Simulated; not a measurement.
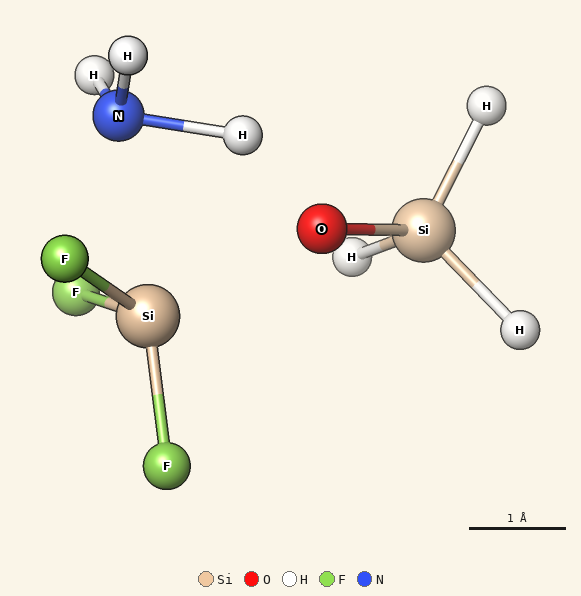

The input geometry (ball-and-stick view, seen at a tilt).

# Geometry relaxation, with input and output: Si$_{2}$NH$_{6}$OF$_{3}$ (part 1 of 2)

System: Si$_{2}$NH$_{6}$OF$_{3}$.
Method: RKS PBE-D4/6-31G*.

The input holds or restrains some coordinates. It belongs to a series of runs on one base structure; here: pulled along the bonds that form and break, towards end B.

### The program's output
```
The last accepted step is kept in [file] (removed where the run ends without a failure and the disk answers)
Engine: dft, x86_64-unknown-linux-gnu
Functional definition: PBE
  parameter kappa = 0.804
  parameter beta = 0.06672455060314922
  exchange = pbe_x(kappa = kappa, mu = beta*pi^2/3)
  correlation = pbe_c(beta = beta)
1379 factors; their error is unknown
mean field evaluation 1: about -27509.6745 eV, gradient 8.6e1 eV
mean field evaluation 2: about -27439.6425 eV, gradient 1.8e2 eV
mean field evaluation 4: about -27522.2892 eV, gradient 1.9e1 eV
mean field evaluation 8: about -27522.8585 eV, gradient 2.3e-1 eV
mean field evaluation 16: about -27522.7533 eV, gradient 1.5e-3 eV
mean field -27522.75329530 eV, -1011.4425280100 hartree, gradient 2.5e-5 eV, S^2 0.000000; 0 other end points of the search recorded, 0 dependent functions left out
the calculation of the forces begins
reference -27522.75333787 eV, -1011.4425295745 hartree; 38, 38 occupied and 87, 87 virtual orbitals, 1379 factors
relax step   1: F+E_penalty+E_count = -27523.06460229 eV  Δ(F+E_penalty+E_count) = +0.000e0 eV  max|allowed force component| = 4.703e0 eV/Å  E_restraint = 26.79219736 eV  max|allowed force component, restraints' pulls added| = 2.313e1 eV/Å  Δτ_max = 0.0000 Å  (30 SCF iters, accepted)
  distance Si 0 - N 9 = 2.1200 Å
  distance H 12 - O 1 = 1.2797 Å
  distance Si 0 - O 1 = 2.0300 Å
  distance H 12 - N 9 = 1.3108 Å
these checks for a lower state are left out or cut short: starts, cluster_reference, orbital_swaps, neighbouring_geometries, increment
1379 factors; their error is unknown
mean field -27522.26889403 eV, -1011.4247265916 hartree, gradient 1.3e-5 eV, S^2 0.000000; 0 other end points of the search recorded, 0 dependent functions left out
[... from here on the field's lines of each further geometry are left out, up to the last ...]
relax step   2: F+E_penalty+E_count = -27522.58761528 eV  Δ(F+E_penalty+E_count) = +4.770e-1 eV  max|allowed force component| = 3.817e0 eV/Å  E_restraint = 12.58058470 eV  max|allowed force component, restraints' pulls added| = 1.633e1 eV/Å  Δτ_max = 0.1947 Å  (37 SCF iters, accepted)
relax step   3: F+E_penalty+E_count = -27522.70876774 eV  Δ(F+E_penalty+E_count) = -1.212e-1 eV  max|allowed force component| = 3.699e0 eV/Å  E_restraint = 3.72082801 eV  max|allowed force component, restraints' pulls added| = 8.174e0 eV/Å  Δτ_max = 0.1948 Å  (37 SCF iters, accepted)
relax step   4: F+E_penalty+E_count = -27523.93585001 eV  Δ(F+E_penalty+E_count) = -1.227e0 eV  max|allowed force component| = 1.851e0 eV/Å  E_restraint = 0.17320806 eV  max|allowed force component, restraints' pulls added| = 2.470e0 eV/Å  Δτ_max = 0.1958 Å  (37 SCF iters, accepted)
relax step   5: F+E_penalty+E_count = -27524.85977865 eV  Δ(F+E_penalty+E_count) = -9.239e-1 eV  max|allowed force component| = 9.661e-1 eV/Å  E_restraint = 0.01347278 eV  max|allowed force component, restraints' pulls added| = 1.329e0 eV/Å  Δτ_max = 0.1948 Å  (37 SCF iters, accepted)
relax step   6: F+E_penalty+E_count = -27525.16705145 eV  Δ(F+E_penalty+E_count) = -3.073e-1 eV  max|allowed force component| = 9.301e-1 eV/Å  E_restraint = 0.01965544 eV  max|allowed force component, restraints' pulls added| = 8.343e-1 eV/Å  Δτ_max = 0.1999 Å  (29 SCF iters, accepted)
relax step   7: F+E_penalty+E_count = -27525.45869783 eV  Δ(F+E_penalty+E_count) = -2.916e-1 eV  max|allowed force component| = 1.154e0 eV/Å  E_restraint = 0.02896562 eV  max|allowed force component, restraints' pulls added| = 5.712e-1 eV/Å  Δτ_max = 0.1946 Å  (30 SCF iters, accepted)
relax step   8: F+E_penalty+E_count = -27525.63934050 eV  Δ(F+E_penalty+E_count) = -1.806e-1 eV  max|allowed force component| = 1.214e0 eV/Å  E_restraint = 0.04269518 eV  max|allowed force component, restraints' pulls added| = 4.179e-1 eV/Å  Δτ_max = 0.1948 Å  (28 SCF iters, accepted)
relax step   9: F+E_penalty+E_count = -27525.70193591 eV  Δ(F+E_penalty+E_count) = -6.260e-2 eV  max|allowed force component| = 1.088e0 eV/Å  E_restraint = 0.04843508 eV  max|allowed force component, restraints' pulls added| = 2.342e-1 eV/Å  Δτ_max = 0.1998 Å  (29 SCF iters, accepted)
relax step  10: F+E_penalty+E_count = -27525.75166491 eV  Δ(F+E_penalty+E_count) = -4.973e-2 eV  max|allowed force component| = 1.020e0 eV/Å  E_restraint = 0.05361446 eV  max|allowed force component, restraints' pulls added| = 5.792e-1 eV/Å  Δτ_max = 0.1952 Å  (29 SCF iters, accepted)
relax step  11: F+E_penalty+E_count = -27525.80772111 eV  Δ(F+E_penalty+E_count) = -5.606e-2 eV  max|allowed force component| = 1.212e0 eV/Å  E_restraint = 0.05108028 eV  max|allowed force component, restraints' pulls added| = 1.129e0 eV/Å  Δτ_max = 0.1976 Å  (29 SCF iters, accepted)
relax step  12: F+E_penalty+E_count = -27525.86327670 eV  Δ(F+E_penalty+E_count) = -5.556e-2 eV  max|allowed force component| = 1.499e0 eV/Å  E_restraint = 0.04754996 eV  max|allowed force component, restraints' pulls added| = 1.707e0 eV/Å  Δτ_max = 0.1935 Å  (34 SCF iters, accepted)
relax step  13: F+E_penalty+E_count = -27525.97641728 eV  Δ(F+E_penalty+E_count) = -1.131e-1 eV  max|allowed force component| = 8.179e-1 eV/Å  E_restraint = 0.03522236 eV  max|allowed force component, restraints' pulls added| = 4.461e-1 eV/Å  Δτ_max = 0.1998 Å  (28 SCF iters, accepted)
relax step  14: F+E_penalty+E_count = -27526.03251845 eV  Δ(F+E_penalty+E_count) = -5.610e-2 eV  max|allowed force component| = 8.274e-1 eV/Å  E_restraint = 0.02854377 eV  max|allowed force component, restraints' pulls added| = 1.563e-1 eV/Å  Δτ_max = 0.2000 Å  (36 SCF iters, accepted)
relax step  15: F+E_penalty+E_count = -27526.06378668 eV  Δ(F+E_penalty+E_count) = -3.127e-2 eV  max|allowed force component| = 9.445e-1 eV/Å  E_restraint = 0.02687167 eV  max|allowed force component, restraints' pulls added| = 1.620e-1 eV/Å  Δτ_max = 0.2000 Å  (28 SCF iters, accepted)
relax step  16: F+E_penalty+E_count = -27526.05613149 eV  Δ(F+E_penalty+E_count) = +7.655e-3 eV  max|allowed force component| = 8.858e-1 eV/Å  E_restraint = 0.02245383 eV  max|allowed force component, restraints' pulls added| = 5.575e-1 eV/Å  Δτ_max = 0.1978 Å  (28 SCF iters, rejected (line search))
relax step  17: F+E_penalty+E_count = -27526.07528838 eV  Δ(F+E_penalty+E_count) = -1.150e-2 eV  max|allowed force component| = 9.576e-1 eV/Å  E_restraint = 0.02550935 eV  max|allowed force component, restraints' pulls added| = 1.097e-1 eV/Å  Δτ_max = 0.0947 Å  (29 SCF iters, accepted)
relax step  18: F+E_penalty+E_count = -27526.08146531 eV  Δ(F+E_penalty+E_count) = -6.177e-3 eV  max|allowed force component| = 9.729e-1 eV/Å  E_restraint = 0.02469628 eV  max|allowed force component, restraints' pulls added| = 1.938e-1 eV/Å  Δτ_max = 0.0969 Å  (29 SCF iters, accepted)
the calculation of the forces begins
reference -27525.78577877 eV, -1011.5539697221 hartree; 38, 38 occupied and 87, 87 virtual orbitals, 1379 factors
relax step  19: F+E_penalty+E_count = -27526.08523613 eV  Δ(F+E_penalty+E_count) = -3.771e-3 eV  max|allowed force component| = 9.567e-1 eV/Å  E_restraint = 0.02512363 eV  max|allowed force component, restraints' pulls added| = 1.211e-1 eV/Å  Δτ_max = 0.0652 Å  (30 SCF iters, accepted)
  distance Si 0 - N 9 = 1.7829 Å
  distance H 12 - O 1 = 0.9939 Å
  distance Si 0 - O 1 = 2.8839 Å
  distance H 12 - N 9 = 2.2554 Å
1379 factors; their error is unknown
mean field evaluation 160: about -27525.8778 eV, gradient 1.0e0 eV
```

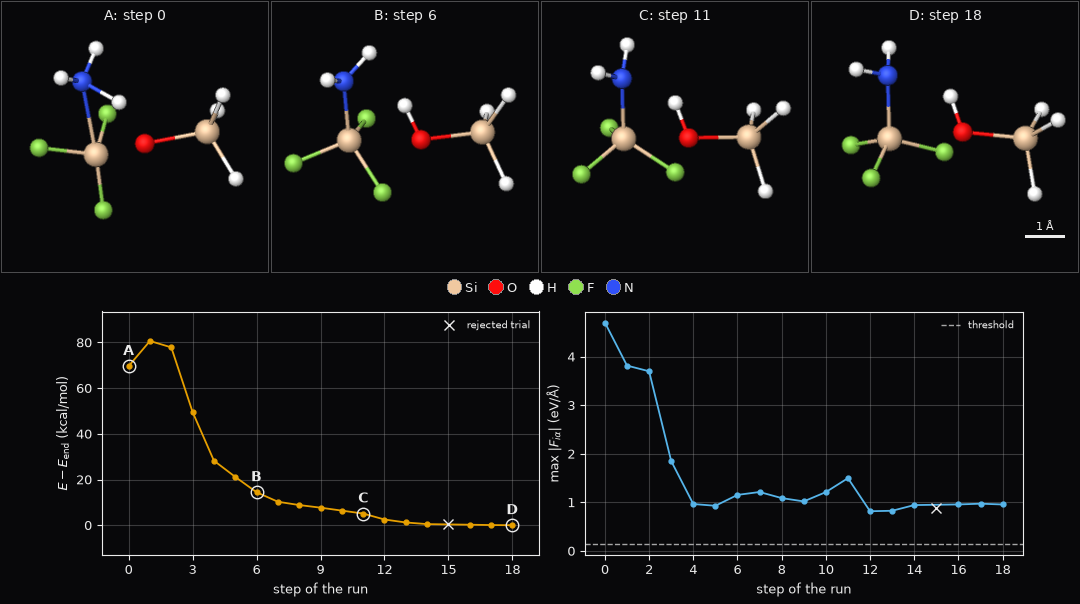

Frames of the restrained relaxation (ball-and-stick view, seen at a tilt) above the curves, on which the letters mark them (the first geometry is step 0 here and step 1 in the log).

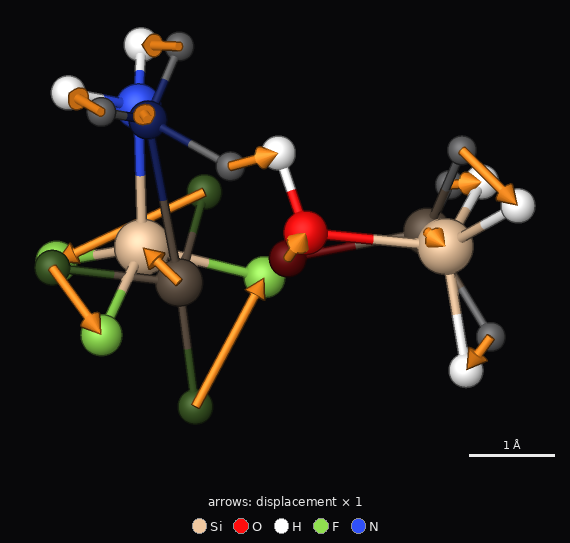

Start (faint) and end (solid) with the displacements as orange arrows, at true length (ball-and-stick view, seen at a tilt). The two geometries are laid on each other by the best rigid fit. F9 moves most after the best rigid fit: 1.95 Å. By element the largest moves are F 1.95 Å, H 1.01 Å, Si 0.62 Å, O 0.57 Å, N 0.39 Å. Among the contacts that change: N10–H13 1.311 → 2.255 Å, Si1–N10 2.120 → 1.783 Å, O2–H13 1.280 → 0.994 Å, Si3–H4 1.460 → 1.507 Å. New bonds form: O2–H13 (1.28 → 0.99 Å). Among the angles that change: F8–Si1–N10 176.6° → 111.6°, F7–Si1–N10 67.2° → 110.0°, F9–Si1–N10 72.8° → 111.2°. After 18 geometry steps the energy has fallen by 69.7 kcal/mol. Largest force component: 4.7 eV/Å at the start, 0.96 eV/Å at the end. The line search rejected the trial step at point 15 (counted from 0) and went back. (Atoms are counted from 1 in the order of the input.)

```
mean field -27525.78573278 eV, -1011.5539680321 hartree, gradient 1.1e-5 eV, S^2 0.000000; 1 other end points of the search recorded, 0 dependent functions left out
the calculation of the forces begins
reference -27525.78577877 eV, -1011.5539697221 hartree; 38, 38 occupied and 87, 87 virtual orbitals, 1379 factors
Total energy: -27526.08528211 eV, -1011.5649762669 hartree
Atom 0 at     0.229232    -0.527523    -0.367718 Å, force     0.479462    -0.824485     0.367959 eV/Å
Atom 1 at     0.170005    -0.104360     2.484325 Å, force     0.085813    -0.492600     0.164287 eV/Å
Atom 2 at    -1.303334    -0.107125     3.309308 Å, force     0.045541     0.021835    -0.029849 eV/Å
Atom 3 at    -2.219829    -1.218539     2.866989 Å, force     0.037684     0.027339     0.020429 eV/Å
Atom 4 at    -1.117985    -0.244072     4.800338 Å, force     0.007593    -0.009385    -0.051837 eV/Å
Atom 5 at    -1.939885     1.217185     3.029905 Å, force     0.015663    -0.016598    -0.010431 eV/Å
Atom 6 at     1.053391     0.815914    -0.098010 Å, force    -0.064253    -0.096133    -0.039998 eV/Å
Atom 7 at    -1.312040    -0.429153     0.072652 Å, force     0.119914    -0.018107    -0.035270 eV/Å
Atom 8 at     0.168200    -0.708251    -1.971484 Å, force    -0.001782     0.037695     0.121111 eV/Å
Atom 9 at     1.045606    -1.910430     0.406727 Å, force    -0.516277     0.956727    -0.353894 eV/Å
Atom 10 at     0.734199    -2.822299     0.059729 Å, force    -0.000940     0.007017     0.008813 eV/Å
Atom 11 at     2.065205    -1.856041     0.312138 Å, force    -0.037470    -0.013368     0.007841 eV/Å
Atom 12 at     0.582935    -1.006106     2.420402 Å, force    -0.170949     0.420065    -0.169161 eV/Å
Dipole moment:     0.297718    -0.649297     0.012810 e Å
```

### Trajectory as extended XYZ (Å, eV, eV/Å), 17 of the 19 frames kept, from step=1 to step=19
```
13
Properties=species:S:1:pos:R:3:forces:R:3 step=1 energy=-27523.06460
Si    0.0000    0.0000    0.0000    2.3409  -3.3868   2.6587
O     0.0000    0.0000    2.0300   -0.6107   1.8087  -2.0208
Si   -1.3147   -0.4067    2.9936   -0.1041   0.3678  -0.2485
H    -2.2390   -1.2403    2.2304   -0.5510  -0.4638  -0.3444
H    -0.8506   -1.1432    4.1657    0.3649  -0.3525   0.5274
H    -1.9987    0.8095    3.4233   -0.3810   0.5797   0.2435
F     1.4994    0.0000   -0.5295    0.9785   4.0456  -2.1551
F    -0.7489    1.2974   -0.5295   -0.2153   0.2673   0.3695
F    -0.7489   -1.2974   -0.5295   -2.7856   0.4391  -1.2426
N     1.1065   -1.6802    0.6685   -0.1428  -0.8522   4.7027
H     0.6674   -2.6449    0.6516    1.2216   0.9387   0.4204
H     2.0989   -1.5558    1.0196   -0.7908  -1.2183  -1.0655
H     0.6843   -1.0392    1.7311    0.6753  -2.1733  -1.8453
13
Properties=species:S:1:pos:R:3:forces:R:3 step=2 energy=-27522.58762
Si    0.0492   -0.0665   -0.1032    2.2236  -3.1026   2.4614
O     0.0293    0.0113    2.1880    1.2050   0.1576  -2.5534
Si   -1.3393   -0.4092    3.0153   -0.5561  -0.0632   0.5570
H    -2.2462   -1.2468    2.2243   -0.4326  -0.3622  -0.3577
H    -0.8490   -1.1495    4.1764    0.0447  -0.4128   0.6326
H    -2.0073    0.8195    3.4292   -0.4263   0.5600   0.1991
F     1.5417    0.0437   -0.5911    1.3413   3.8167  -2.2428
F    -0.7382    1.2767   -0.5196    0.1858  -0.4605   0.5706
F    -0.7855   -1.3188   -0.5734   -2.9231   0.2011  -1.4862
N     1.1246   -1.6999    0.5500   -0.1497  -0.2603   3.5936
H     0.6803   -2.6432    0.6506    0.7489   0.6733   0.2861
H     2.0850   -1.5752    0.9949   -1.1425  -0.8018  -0.9183
H     0.6112   -0.9431    1.8838   -0.1189   0.0546  -0.7420
13
Properties=species:S:1:pos:R:3:forces:R:3 step=3 energy=-27522.70877
Si    0.1052   -0.1521   -0.2132    1.5644  -2.0598   2.6123
O     0.0622    0.0119    2.3223    1.3858   0.3141  -2.1593
Si   -1.3547   -0.4144    3.0332   -0.7909  -0.1935   0.9564
H    -2.2513   -1.2511    2.2183   -0.2955  -0.2700  -0.3700
H    -0.8522   -1.1574    4.1881   -0.2457  -0.5222   0.7517
H    -2.0137    0.8271    3.4312   -0.3920   0.4890   0.1506
F     1.5819    0.0937   -0.6365    1.9634   3.6993  -2.4261
F    -0.7231    1.2483   -0.5024    0.7778  -1.4802   0.6571
F    -0.8337   -1.3351   -0.6085   -3.1598  -0.3061  -1.8015
N     1.1405   -1.7153    0.4200    0.2885  -0.4239   2.7961
H     0.6842   -2.6346    0.6529    0.4272   0.8954   0.1593
H     2.0601   -1.5807    0.9816   -1.6426  -0.4479  -1.1400
H     0.5503   -0.8411    2.0383    0.1192   0.3058  -0.1866
13
Properties=species:S:1:pos:R:3:forces:R:3 step=4 energy=-27523.93585
Si    0.1990   -0.2857   -0.3089    0.9689  -0.9780   1.4561
O     0.0958    0.0600    2.4667   -0.1208   0.9778  -1.1175
Si   -1.3831   -0.4187    3.0859   -0.0375   0.1278   0.4335
H    -2.2546   -1.2534    2.2064   -0.0139  -0.0645  -0.1775
H    -0.8921   -1.1918    4.2400   -0.4601  -0.4605   0.6209
H    -2.0418    0.8464    3.4418   -0.3583   0.2459   0.1774
F     1.6399    0.2039   -0.7691    0.5153   1.8511  -1.3894
F    -0.6709    1.1441   -0.4397    0.9869  -1.7858   0.6315
F    -0.9090   -1.3485   -0.7257   -1.5083   0.1319  -1.2057
N     1.1584   -1.7373    0.3195   -0.9401   0.2355   1.4490
H     0.6870   -2.5866    0.6725   -0.1961   0.3569  -0.1814
H     1.9709   -1.5884    0.9275    0.2615   0.1853  -0.3439
H     0.5563   -0.7448    2.2086    0.9025  -0.8234  -0.3530
13
Properties=species:S:1:pos:R:3:forces:R:3 step=5 energy=-27524.85978
Si    0.2618   -0.3705   -0.3600    0.5040  -0.4136   0.3161
O     0.0888    0.1178    2.4681    0.1744  -0.8420  -0.5838
Si   -1.3871   -0.4004    3.1369    0.2970   0.1794  -0.0347
H    -2.2358   -1.2363    2.2141    0.0864   0.0312  -0.0115
H    -0.9930   -1.2326    4.3186   -0.2910  -0.0681   0.1752
H    -2.0982    0.8566    3.4811   -0.1413   0.0268   0.1389
F     1.6305    0.2962   -0.9404   -0.5557  -0.0607  -0.4523
F    -0.6111    1.0285   -0.3112    0.5370  -0.9661   0.6530
F    -0.9511   -1.3146   -0.8940    0.3054   0.3140  -0.5057
N     1.1555   -1.7585    0.3414   -0.5118   0.9605   0.8243
H     0.6587   -2.5756    0.7101   -0.1352   0.1615  -0.1397
H     2.0185   -1.6037    0.8829   -0.1269   0.0334  -0.4360
H     0.6182   -0.7077    2.2777   -0.1422   0.6439   0.0563
13
Properties=species:S:1:pos:R:3:forces:R:3 step=7 energy=-27525.45870
Si    0.2655   -0.3948   -0.4024    0.4839  -0.7191   0.3595
O     0.1307   -0.0195    2.4490    0.3110  -0.7879   0.2516
Si   -1.3758   -0.3836    3.1383    0.1339   0.1160   0.0143
H    -2.2294   -1.2214    2.2246    0.0034  -0.0096   0.0055
H    -1.1739   -1.1612    4.4192   -0.0899   0.0832  -0.0779
H    -2.0455    0.9267    3.3950   -0.0039  -0.0483   0.0229
F     1.5067    0.3290   -1.1475   -0.4379  -0.2194  -0.2378
F    -0.6254    0.9122   -0.0200    0.3292  -0.5712   0.3038
F    -0.8720   -1.2861   -1.1340    0.3780   0.3129  -0.2712
N     1.1594   -1.7165    0.3808   -0.5614   1.1541  -0.0564
H     0.6623   -2.5104    0.7843    0.0234  -0.0013  -0.0544
H     2.0624   -1.5284    0.8271   -0.1533  -0.0925  -0.1624
H     0.6907   -0.8466    2.4109   -0.4163   0.7830  -0.0974
```

Time and hardware: a run of the PBE-D4/6-31G* relaxation behind this (13 atoms in its input) took 13 s of wall time on 4 threads of AMD EPYC 9R45 (Zen 5), with a peak memory of 0.2 GiB. The command was `dft run input.yaml --threads 4 --pin off --max-ram 5120MiB --backend cpu --events-out ev --progress --plain --runs-dir out`. The host was shared, so the time is rough. The program was a development build.
